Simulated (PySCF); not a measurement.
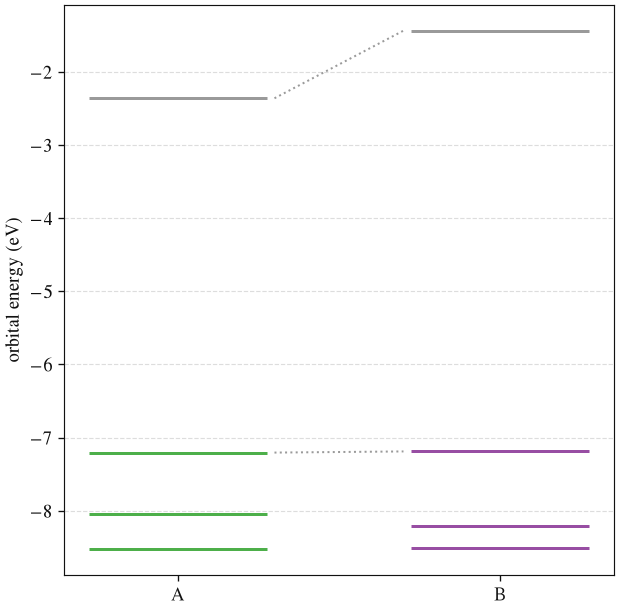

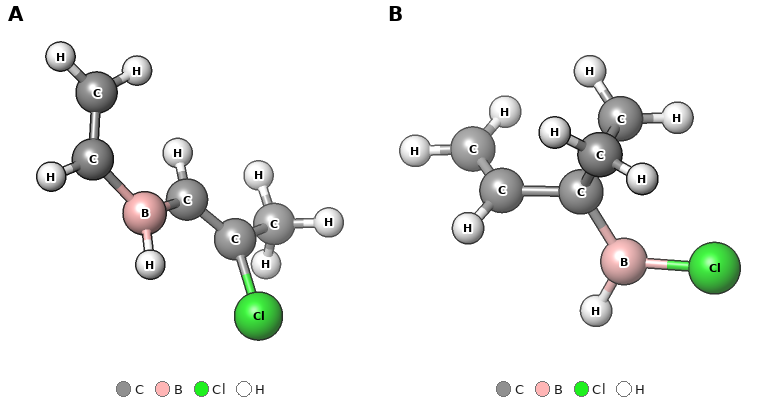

Related molecules: A is C₅H₈BCl, SMILES C=CB/C=C(/C)Cl; B is C₅H₈BCl, SMILES C=CC1(BCl)CC1. Frontier orbital energies, B3LYP/def2-SVPD in PySCF 2.14.0, at a GFN2-xTB geometry (no frequency check); drawn are at most three filled levels and, in grey, the LUMO with any level within 0.03 eV of it; dotted lines join the HOMOs and the LUMOs.

What does the change do to the frontier levels?

Answer. From A to B the HOMO hardly moves and the LUMO rises by 0.92 eV, so the separation goes from 4.84 to 5.75 eV.

Limits of at least one run: one conformer of a flexible molecule; the tight-binding geometry is rougher than a DFT one and adds to the error.

Timing: of two timed runs behind this (TDDFT B3LYP/def2-SVPD; inputs of 15 atoms), the shorter took 18 s of wall time and the longer 21 s, on one thread of AMD EPYC 9R45. The hosts were shared, so the times are rough.
